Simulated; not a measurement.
Run report: Pt, single-point calculation

The run: single-point calculation of Pt (Fm-3m, 1 atom in the cell). Method and program: DFT, LDA, all-electron PAW with datasets made for the crystal, scalar-relativistic, no spin polarisation.

Its volume is 0.45 times that of the source entry. It belongs to a series of runs on one base structure; here: volume scaled by 0.45, crystal datasets. Figures and captions count atoms from 1; the log counts them from 0 in places.

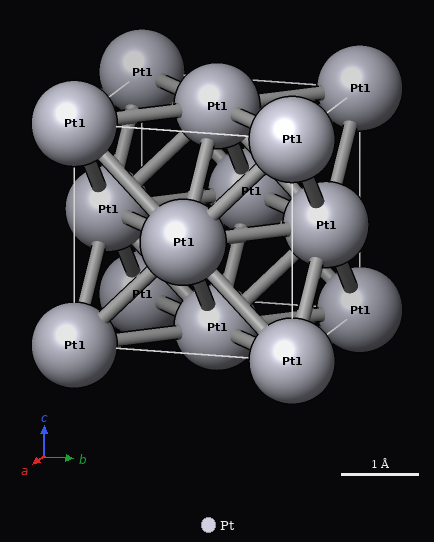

*The input geometry (ball-and-stick view of the cell 4 times as large as that of the calculation, set on its symmetry axes, seen slightly off an axis; atoms are numbered from 1 in the order of the input).*

Input file:
```yaml
crystal:
  lattice:
    - [0.0, 1.4919442058, 1.4919442058]
    - [1.4919442058, 0.0, 1.4919442058]
    - [1.4919442058, 1.4919442058, 0.0]
  atoms:
    - { symbol: Pt, position: [0.0, 0.0, 0.0] }
kpoints:
  mp_grid: { grid: [17, 17, 17] }
scf:
  occupations: { method: fermi_dirac, width: 0.05 }
hamiltonian:
  xc: lda
  pseudopotentials: { kind: all_electron, datasets: crystal }
output:
  forces: true
  stress: true
  eigenvalues: true
```

Run on 1 thread of Intel Xeon (Sapphire Rapids), 64 GiB of memory available, shared host.

Launch command:
```bash
dft run input.yaml --threads 1 --pin off --max-ram 2048MiB --backend cpu --events-out ev --progress --plain --runs-dir out
```

The program's output:
```
hamiltonian.pseudopotentials.datasets: crystal makes datasets for this crystal and solves the spheres of its atoms anew in each pass: cutoff 520.0 eV, the density's 2080.0 eV; recipe 4d0f4ea3d460.33, for an error of 0.50 meV an atom under PBE, 0.5 meV for the cell; an energy difference from a run of another recipe may be off by several times the error for the cell, under r2SCAN by more, where some 0.1 meV an atom stays at smaller errors; Pt in spheres of 1.053 Å, 18 of its electrons in bands, 14 on its site; only band paths and densities of states list, in semicore columns, the levels of the semicore shells that are solved separately: 4f of Pt
Engine: dft, x86_64-unknown-linux-gnu
Pseudopotentials: kind: all_electron
Pseudopotential: Pt, paw, valence charge 32, recommended cutoff 520 eV (normal), crystal/all_electron/lda/scalar/gaussian/Pt, Koelling and Harmon's equation, gaussian nucleus
Functional definition: SPW92
  exchange = slater_x
  correlation = pw_c
Crystal: 1 atoms, lattice volume = 6.642 Å³
Basis set: ecut = 520 eV, 169 PW (Γ)
Bands: 13, of which v1, the nominal top of the filled ones, is band 9 counted from 1 (8 counted from 0)
Symmetry: 48 space group operations
Space group: Fm-3m (ITA 225), of the structure as read, at distance tolerance 1.9e-5 Å
k-points: 165 of 4913
Non-local potential: Pt, projectors of the file, l = 0: 2, l = 1: 2, l = 2: 1
PAW form: soft (Blöchl's): semilocal exchange-correlation on the pseudo side does not see the compensation charge
PAW one-centre angular grid: Pt, 590 points (default); XC on its mesh's 1727 points in the sphere
Initial density: superposition of atomic densities (neutral atoms: chi_scale 0, normalization atom)
Initial wavefunctions: pseudopotential atomic-orbital guess
Functional: x = slater, c = lda
iter 1 solved again at ethr=9.58e-4 eV; its pass at ethr=1.00e-1 eV (dr2=1.72e-1 eV) is discarded
SCF iter   1: F=—  HF=-500658.593812 eV  |F-HF|=—  |Δ(HF+E_count)|=         —  Δρ=9.77e-2  dr2=1.44e-1  ethr=9.58e-4  ⟨swp⟩=3.5  Hψ=12551  notcnv=0
preconditioner: auto → none  [insulator: Δε(μ)=0.128 eV  Ē_g=27.471 eV  σ=0.050 eV  W_gap=0.55  n_scr=0 (ndim 8)  ℏωp=45.6 eV  f_vac=0.000  D(μ)=0.31/eV (n_scr^D=0)  ε∞_Penn≈3.8]
SCF iter   2: F=—  HF=-500658.609250 eV  |F-HF|=—  |Δ(HF+E_count)|=   1.54e-2  Δρ=4.38e-2  dr2=2.78e-2  ethr=8.01e-4  ⟨swp⟩=2.0  Hψ=4288  notcnv=0  defer=2
iter 3 solved again at ethr=5.00e-6 eV; its pass at ethr=1.55e-4 eV (dr2=9.00e-4 eV) is discarded
SCF iter   3: F=—  HF=-500658.621450 eV  |F-HF|=—  |Δ(HF+E_count)|=   1.22e-2  Δρ=5.38e-3  dr2=8.77e-4  ethr=5.00e-6  ⟨swp⟩=2.0  Hψ=8980  notcnv=0  defer=3
SCF iter   4: F=—  HF=-500658.621447 eV  |F-HF|=—  |Δ(HF+E_count)|=   3.62e-6  Δρ=3.70e-3  dr2=5.29e-4  ethr=4.87e-6  ⟨swp⟩=3.0  Hψ=5229  notcnv=0
SCF iter   5: F=—  HF=-500658.621895 eV  |F-HF|=—  |Δ(HF+E_count)|=   4.48e-4  Δρ=6.71e-4  dr2=3.05e-6  ethr=2.94e-6  ⟨swp⟩=3.0  Hψ=5122  notcnv=0
SCF iter   6: F=—  HF=-500658.621895 eV  |F-HF|=—  |Δ(HF+E_count)|=   6.08e-7  Δρ=1.86e-4  dr2=2.32e-7  ethr=1.70e-8  ⟨swp⟩=2.9  Hψ=4069  notcnv=0
SCF iter   7: F=-500658.621895 eV  HF=-500658.621895 eV  |F-HF|=0.00e0  |Δ(HF+E_count)|=   1.54e-8  Δρ=8.48e-6  dr2=4.16e-10  ethr=1.29e-9  ⟨swp⟩=2.0  Hψ=3658  notcnv=0
SCF 1 converged in 7 iterations: F = -500658.621899 eV  dr2 = 4.16e-10
  Residual-converged pass: ⟨swp⟩=3.0  Hψ=4466  notcnv=0  max |occ|·‖R‖ = 3.7e-6 eV (tolerance 3.7e-6 eV)  dr2=3.96e-10  dr2_onsite=4.65e-9  max |Δocc| = 7.7e-11
  greatest PAW one-centre occupation: 1.001 electrons in one spin orbital (limit 2), on the Pt atom at site 0 (counted from 0), in its partial waves of l = 0
```

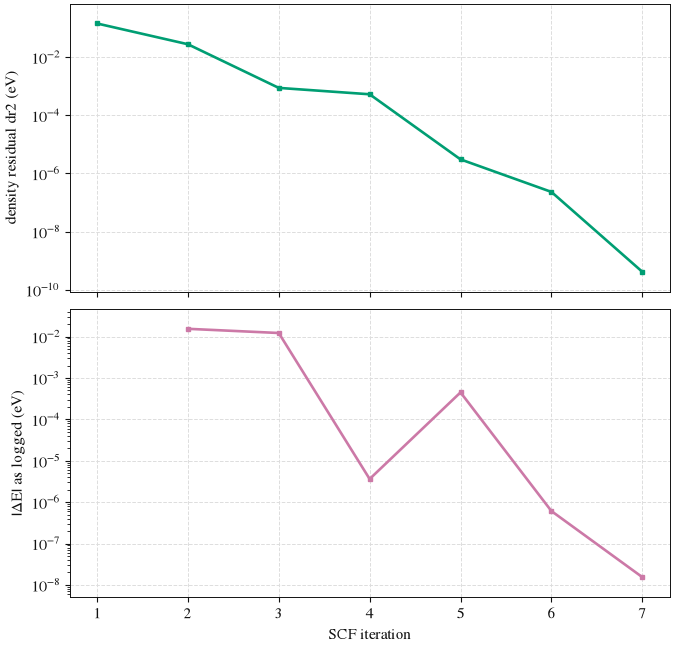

*Convergence of the self-consistent field: density residual dr2 and size of the energy change against the SCF iteration.*

The residual falls at every step.

```
SCF converged after 7 iterations
Free energy (F): -500658.621899 eV
Harris-Foulkes:  -500658.621899 eV  (|F-HF|=0.00e0)
Internal energy: -500658.618984 eV  (E = F + TS)
E sigma→0 (E₀):  -500658.620441 eV
Entropy (-TS):   -0.002915 eV (-2.915 meV/atom)
Past the cutoff: the bands carry plane waves up to 1.75 times it, of which those up to 1.5 times it add -0.000428 eV an atom, each by itself; the spheres take 0.000286 eV an atom off the energy for waves past 1.75 times it
By the cutoff:   a pressure is off by up to 0.013 GPa (1.2 times the spheres' own share and the shells' term, over an atom's volume, and 0.004 GPa: a bound that held against runs at twice the plane waves)
Past the cutoffs: a stress includes 0.0115 GPa for waves and charges beyond them, in addition to the slope of what the spheres take
In the spheres:  the bands' charges fall short by 7.7e-7 e at most (sound up to 1e-3), those of shells solved beside the bands by 4.5e-8 e (sound up to 5e-4)
Fermi energy:    74.471696 eV
--- Per-component energies (eV) ---
  E_band       = 661.382227
  E_kinetic    = 805.595081
  E_local      = -4001.291128  (includes V_loc(G=0)·N_el)
  E_nonlocal   = 40.393263
  E_hartree    = 2433.987650
  E_xc         = -264.558463
  E_vxc        = -335.998169  (∫ρ·V_xc dr)
  E_paw        = -511564.378288  (= ΣΔE_a)
  E_vpaw       = -23935.243359  (= ΣTr[D̂ρ^β])
  E_ewald      = -11328.318696
  E_smearing   = -0.002915  (= −TS)
  E_closure    = 23219.951596  (closes the sum)
  Σ components = -500658.621899   (vs F -500658.621899, Δ=0.00e0)
  The terms above E_closure are by the made datasets' own strengths, without shells solved beside the bands.
--- Forces (eV/Å), atoms counted from 1 ---
  atom   1  Pt    -0.00000000    -0.00000000    -0.00000000
  max |Σ_I F_I| component: 3.70e-32 eV/Å
--- Stress (GPa, compression-positive) ---
     1757.085927       0.000000      -0.000000
        0.000000    1757.085927      -0.000000
        0.000000       0.000000    1757.085927
  P = ⅓ Tr σ = 1757.0859 GPa (17570.859 kbar)
  It holds what live shells' own plane waves past their cutoff add
--- Band table (eV; the first three rows and the last of 165) ---
  k-point 0: bands = ["-30.8898", "18.1149", "18.1149", "18.1149", "53.0316", "61.1272", "61.1272", "61.1272", "68.6690", "68.6690", "81.6409"]
  k-point 1: bands = ["-30.8511", "17.8332", "18.0829", "18.0829", "53.4240", "60.9046", "61.3012", "61.3012", "68.4707", "68.4707", "82.3282"]
  k-point 2: bands = ["-30.7394", "17.0534", "17.9924", "17.9924", "54.4125", "60.4951", "61.7459", "61.7459", "68.0404", "68.0404", "84.0901"]
  k-point 164: bands = ["-29.2655", "13.2747", "13.6932", "15.4440", "55.9760", "59.5701", "61.1285", "66.5215", "76.4877", "87.7190", "89.8459"]
```

Key numbers:

| quantity | value |
| --- | --- |
| outcome | converged |
| space group (tolerance 0.01 Å) | Fm-3m (225) |
| electrons in bands (core shells apart) | 18 |
| free energy | −500658.6219 eV |
| Fermi energy | 74.472 eV |
| pressure | 1757.09 GPa |
| largest force (length of the vector) | under 0.001 eV/Å |
| wall time | 16 s |
| peak memory | 0.69 GiB |

Remarks:

Spin–orbit coupling is left out, which matters for Pt. The cell is under a pressure of 1757 GPa at this level, so it is not at its equilibrium volume.
